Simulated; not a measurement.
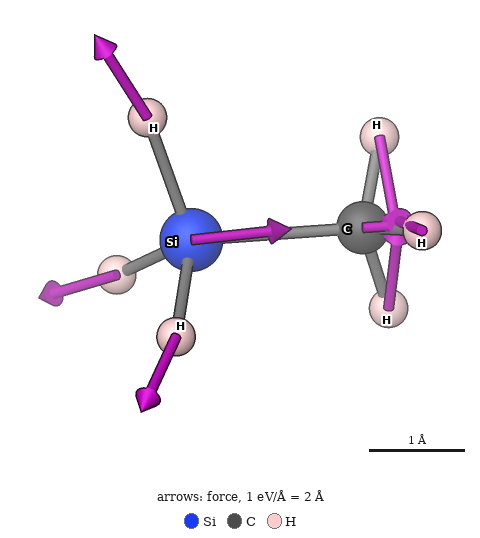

Starting geometry of CH$_{6}$Si with the computed forces as purple arrows. The picture is a ball-and-stick view, seen at a tilt.

The run prepares the start of a later molecular dynamics calculation, from a guessed geometry.

All numbers below come from an electronic-structure code, RKS r2SCANh/6-31G*. Set-up: no spin polarisation; force threshold 0.02 eV/Å; at most 40 steps.

What follows when this structure is relaxed?

Answer. It isn't relaxed: the largest force vector, on H atoms, is 0.59 eV/Å. The final displacements have little in common with the starting forces (cosine between the two patterns 0.22). The energy falls by 1.56 kcal/mol in 5 accepted moves (6 points after the start). Largest force component: 0.58 eV/Å at the start, 0.015 eV/Å at the end. The line search rejected the trial step at point 4 of the run, counted from 0. The largest moves after the best rigid fit, 0.20 Å, are those of H atoms. By element the largest moves are H 0.20 Å, C 0.01 Å. Si stays in place. Some distances before and after: H–Si 1.459 → 1.489 Å, C–H 1.110 → 1.095 Å, C–Si 1.870 → 1.879 Å.

Cost: the r2SCANh/6-31G* relaxation behind this (8 atoms in its input) took 22 s of wall time on one thread of Intel Xeon Platinum 8259CL (Skylake/Cascade Lake), with a peak memory of 0.13 GiB. The host was shared, and the program was a development build.
